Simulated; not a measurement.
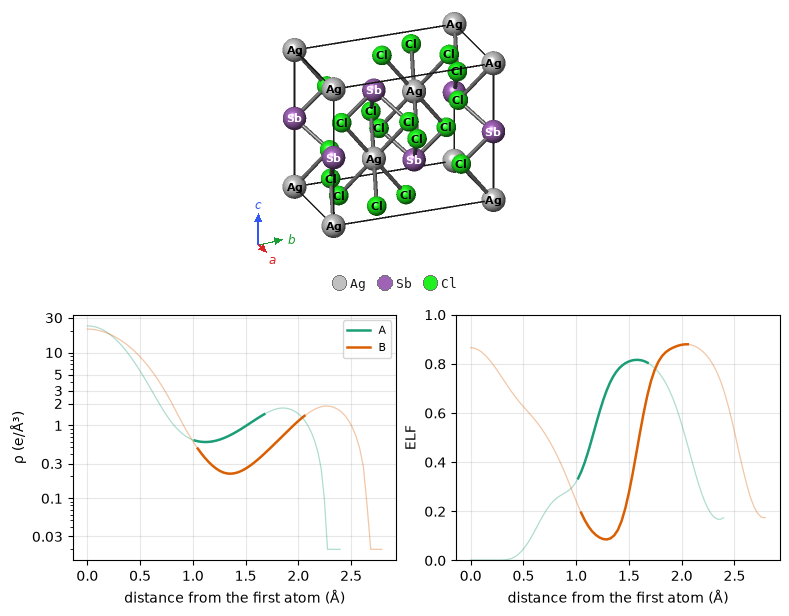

Figure 1: AgSbCl6. Valence pseudo-density and ELF along straight lines between neighbouring atoms. Thin, pale parts lie inside the atomic spheres. The structure is drawn too.

Space group R-3; a cell that goes back to a database of computed crystals (as listed there, or changed since), not necessarily the ambient phase; started from the KCrF6-148 prototype, which need not be the ambient phase.

The calculation used an electronic-structure code, DFT, r2SCAN+rVV10, plane waves, PAW.

Core electrons are frozen (PAW), and the valence fields are smoothed inside the atomic spheres.

The calculation's input:

```
crystal:
  lattice:
    - [5.2143657704, 3.01051548, 2.2948449174]
    - [-5.2143657704, 3.01051548, 2.2948449174]
    - [0.0, -6.0210309637, 2.2948449124]
  atoms:
    - { symbol: Ag, position: [0.0, 0.0, 0.0] }
    - { symbol: Sb, position: [0.5, 0.5, 0.5] }
    - { symbol: Cl, position: [0.4886928805, 0.2694309338, 0.1213449597] }
    - { symbol: Cl, position: [0.2694309338, 0.1213449597, 0.4886928805] }
    - { symbol: Cl, position: [0.8786550403, 0.5113071195, 0.7305690662] }
    - { symbol: Cl, position: [0.7305690662, 0.8786550403, 0.5113071195] }
    - { symbol: Cl, position: [0.5113071195, 0.7305690662, 0.8786550403] }
    - { symbol: Cl, position: [0.1213449597, 0.4886928805, 0.2694309338] }
kpoints:
  mp_grid: { grid: [6, 6, 6] }
  band_path:
    path:
      - [0.0, 0.0, 0.0]
      - [0.5, 0.0, 0.0]
      - [0.5, -0.5, 0.5]
      - [0.2635108861, -0.7364891139, 0.2635108861]
      - [0.5, -0.5, 0.0]
    npoints: 1
hamiltonian:
  xc: r2scan
  dispersion: rvv10
scf:
  occupations: { method: fermi_dirac, width: 0.03 }
  n_extra_bands: 6
output:
  forces: true
  stress: true
  eigenvalues: true
  write_density: true
  write_potential: true
  elf: true
  volumetric_format: npy
```

Run with:

```sh
dft run input.yaml --threads 4 --pin off --max-ram 4608MiB --backend cpu --events-out ev --progress --plain --runs-dir out
```

Below, planes, directions and counts refer to the conventional cell (a = 10.43 Å, b = 10.43 Å, c = 6.88 Å, α = 90.00°, β = 90.00°, γ = 120.00°).

Which curve belongs to which contact (Ag–Cl and Sb–Cl)? The first atom named is at distance zero.

Answer. Curve A: Sb–Cl (2.40 Å): ρ is about 0.61 e/Å³ halfway; the ELF peaks at about 0.80 in the valence shell of Cl, 0.8 Å from its nucleus, and is about 0.55 at the midpoint. Curve B: Ag–Cl (2.79 Å): ρ at the midpoint is about 0.22 e/Å³; the ELF peaks at about 0.90 in the valence shell of Cl, 0.7 Å from its nucleus, and drops to about 0.10 between the two atoms (no shared electron pair shows on this line).

The r2SCAN+rVV10 single point behind this (8 atoms in its input) took 29 s of wall time on 4 threads of Arm Neoverse V1, with a peak memory of 1.4 GiB. The host was shared, so the time is rough. The program was a development build.
